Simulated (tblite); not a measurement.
Frequency calculation, with input and output: CH4FGaOS

- system: CH4FGaOS, SMILES C[O][Ga]([F])[SH]
- method: GFN1-xTB, R-SCC (tblite 0.8.0)

The geometry was optimised with GFN1-xTB.

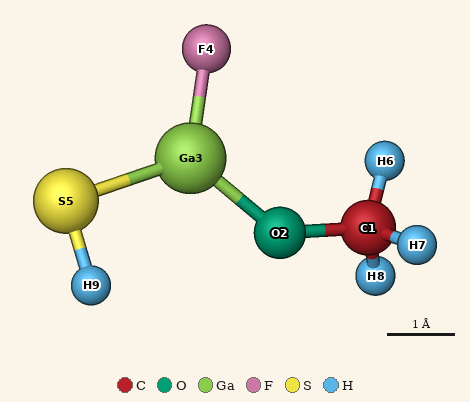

Figure 1. The structure as given in the input (ball-and-stick view, seen at a tilt; atoms are numbered from 1 in the order of the input). Sticks mark near contacts. Bond lengths as drawn: C–H 1.10 Å, C–O 1.42 Å, F–Ga 1.71 Å, Ga–O 1.76 Å, Ga–S 2.15 Å and H–S 1.32 Å.

Input (calc.py)
```python
"""GFN1-xTB harmonic vibrations"""
import json
import numpy as np
from tblite.interface import Calculator
from tblite.interface import symbols_to_numbers
from ase.data import atomic_masses

symbols = list(map(str, np.loadtxt("start.xyz", skiprows=2, usecols=0, dtype=str, ndmin=1)))
numbers = np.array(symbols_to_numbers(symbols))
positions = np.loadtxt("start.xyz", skiprows=2, usecols=(1, 2, 3), ndmin=2) / 0.529177210903

calculator = Calculator("GFN1-xTB", numbers, positions, charge=0, uhf=0)
calculator.set("verbosity", 0)
calculator.set("accuracy", 0.01)
result = calculator.singlepoint()
h = 0.005  # bohr
n = positions.size
H, D = np.zeros((n, n)), np.zeros((n, 3))
for a in range(n):
    g, d = [], []
    for sign in (1, -1):
        x = positions.ravel().copy()
        x[a] += sign * h
        calculator.update(x.reshape(-1, 3))
        y = calculator.singlepoint()
        g.append(y.get('gradient').ravel())
        d.append(y.get('dipole'))
    H[a], D[a] = (g[0] - g[1]) / (2 * h), (d[0] - d[1]) / (2 * h)
mass = np.repeat(atomic_masses[numbers], 3)
H = (H + H.T) / 2 / np.sqrt(np.outer(mass, mass))
# project out translations and rotations
com = positions - atomic_masses[numbers] @ positions / atomic_masses[numbers].sum()
T = [np.tile(v, len(numbers)) for v in np.eye(3)] + [np.cross(com, v).ravel() for v in np.eye(3)]
U, sv, _ = np.linalg.svd((np.array(T) * np.sqrt(mass)).T)
Q = U[:, (sv > 1e-3 * sv.max()).sum():]
w, V = np.linalg.eigh(Q.T @ H @ Q)
freq = np.sign(w) * np.sqrt(np.abs(w)) * 5140.487
inten = (((Q @ V).T / np.sqrt(mass)) @ D) ** 2
inten = inten.sum(axis=1) * 974.88
print(f"E = {result.get('energy'):.8f} Eh, max gradient {np.abs(result.get('gradient')).max():.2e} Eh/bohr")
print("mode   frequency/cm^-1   IR/(km/mol)")
for i, (v, s) in enumerate(zip(freq, inten), 1):
    print(f"{i:4d} {v:14.2f} {s:14.3f}")
zpe = freq[freq > 0].sum() / 2 / 219474.63
print(f"imaginary modes: {(freq < -10).sum()}, zero-point energy {zpe:.6f} Eh = {zpe * 627.5095:.4f} kcal/mol")
out = {k: np.asarray(result.get(k)).tolist() for k in ("energy", "gradient", "charges", "dipole", "orbital-energies", "orbital-occupations")}
out.update(symbols=symbols, positions=(positions * 0.529177210903).tolist(), frequencies=freq.tolist(), intensities=inten.tolist(), zpe=zpe)
json.dump(out, open("results.json", "w"))
```

File start.xyz
```
9

C     -0.614459     0.062889     1.559054
O     -0.094752     0.393423     0.277541
Ga     0.433917    -0.482461    -1.157352
F      0.328741    -2.189750    -1.112795
S      1.178796     0.523081    -2.906718
H     -0.785191    -1.014194     1.682855
H      0.084204     0.390961     2.339962
H     -1.570366     0.580913     1.712158
H      1.039110     1.735148    -2.394705
```

Run as:
```bash
python calc.py
```

Output
```
E = -19.23810993 Eh, max gradient 2.20e-05 Eh/bohr
mode   frequency/cm^-1   IR/(km/mol)
   1          38.68          1.151
   2          74.67          2.192
   3          90.65          1.363
   4         120.04         17.245
   5         120.82         71.317
   6         207.70         41.754
   7         223.89         52.674
   8         439.48          4.923
   9         515.66         83.922
  10         543.44        139.551
  11         656.86         57.410
  12        1124.39        189.308
  13        1180.48          1.757
  14        1185.51          0.363
  15        1446.66          2.217
  16        1479.36          6.459
  17        1482.14          4.527
  18        2604.20        174.403
  19        2957.71         61.528
  20        2978.26         43.701
  21        2983.89         51.055
imaginary modes: 0, zero-point energy 0.051155 Eh = 32.1003 kcal/mol
```

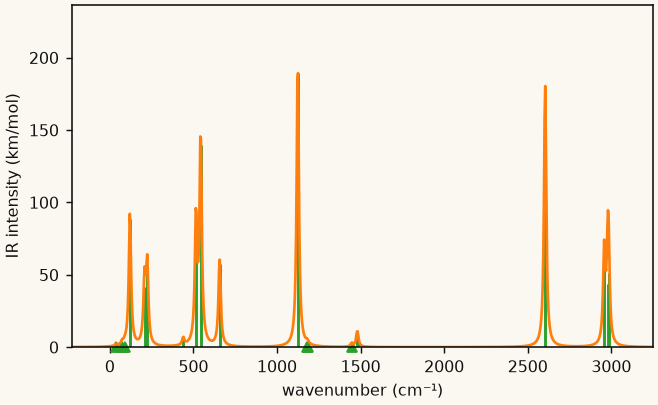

Figure 2. Harmonic infrared spectrum, unscaled: sticks (degenerate modes added up, dark ones marked on the axis) with a Lorentzian envelope of 16 cm⁻¹ full width, scaled to the tallest stick. 21 modes from 39 to 2984 cm⁻¹, none imaginary. The strongest line is at 1124 cm⁻¹ (189 km/mol).

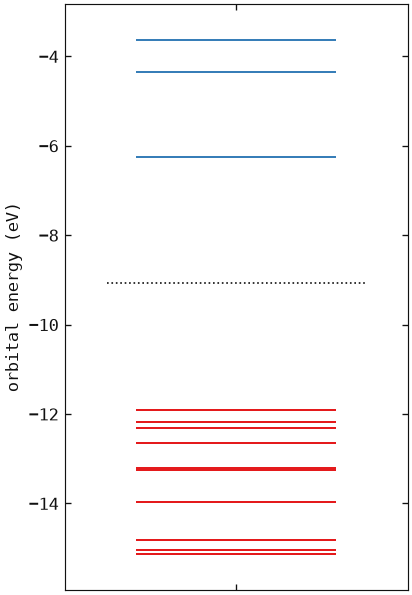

Figure 3. Orbital energies near the frontier; the dotted line parts filled from empty levels, and levels within 0.02 eV of each other stand side by side. Highest filled −11.91 eV, lowest empty −6.25 eV, 5.66 eV apart.

Key numbers

- outcome: converged
- total energy: −19.238110 hartree
- basis functions: 38
- largest force: 0.001 eV/Å
- HOMO: −11.91 eV
- LUMO: −6.25 eV
- zero-point energy: 0.051155 hartree
- dipole moment: 2.25 D
- wavenumbers, lowest and highest: 39 and 2984 cm⁻¹
- hardware: 1 thread of AMD EPYC (Zen 4), 64 GiB of memory available, shared host
- peak memory: 0.067 GiB

The tblite run behind this (9 atoms in its input) took 0.38 s on one thread of AMD EPYC 9R14 (Zen 4). The machine was shared with other jobs.
